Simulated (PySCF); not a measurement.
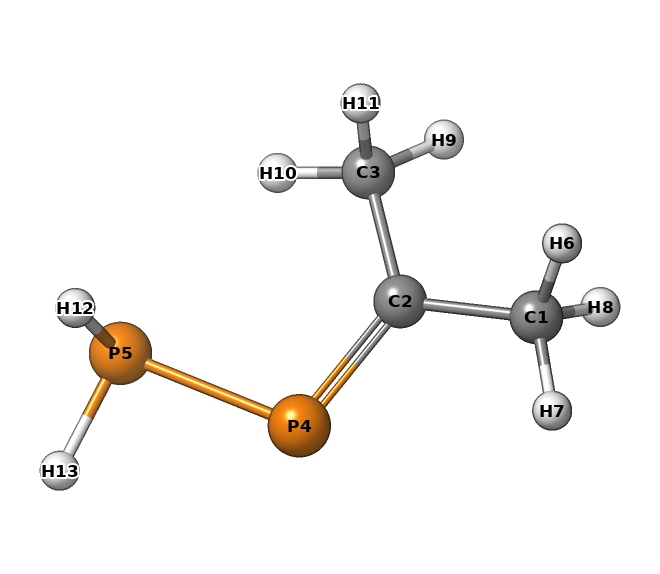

Computed geometry: GFN2-xTB optimisation. No frequency run is at hand to confirm it as a minimum. Method: B3LYP/pcJ-1 indirect spin-spin coupling, non-relativistic, gas phase (PySCF 2.14.0). Isotopes: 13C, 1H, 31P.

Give the spin–spin coupling constants of these pairs, with the number of bonds between them: C2/P4, P4/P5, P5/H12, C1/P4, C2/P5, P4/H12, C1/P5, P4/H9, P4/H6, P4/H10, P4/H7.

```json
{"pair": "C2, P4", "bonds apart": "1", "J (Hz)": "−57.6"}
{"pair": "P4, P5", "bonds apart": "1", "J (Hz)": "−208.1"}
{"pair": "P5, H12", "bonds apart": "1", "J (Hz)": "176.1"}
{"pair": "C1, P4", "bonds apart": "2", "J (Hz)": "51.2"}
{"pair": "C2, P5", "bonds apart": "2", "J (Hz)": "16.2"}
{"pair": "P4, H12", "bonds apart": "2", "J (Hz)": "−7.7"}
{"pair": "C1, P5", "bonds apart": "3", "J (Hz)": "1.1"}
{"pair": "P4, H9", "bonds apart": "3", "J (Hz)": "11.7"}
{"pair": "P4, H6", "bonds apart": "3", "J (Hz)": "23.6"}
{"pair": "P4, H10", "bonds apart": "3", "J (Hz)": "0.9"}
{"pair": "P4, H7", "bonds apart": "3", "J (Hz)": "15.4"}
```

The geometry is semi-empirical. Around P such bond lengths and angles can be off by a tenth of an ångström or more and by several degrees, and values that hang on the shape move with them.

Cost: the B3LYP/pcJ-1 indirect spin-spin coupling run behind this (13 atoms in its input) needed 62 s of wall time on one thread (processor not recorded).
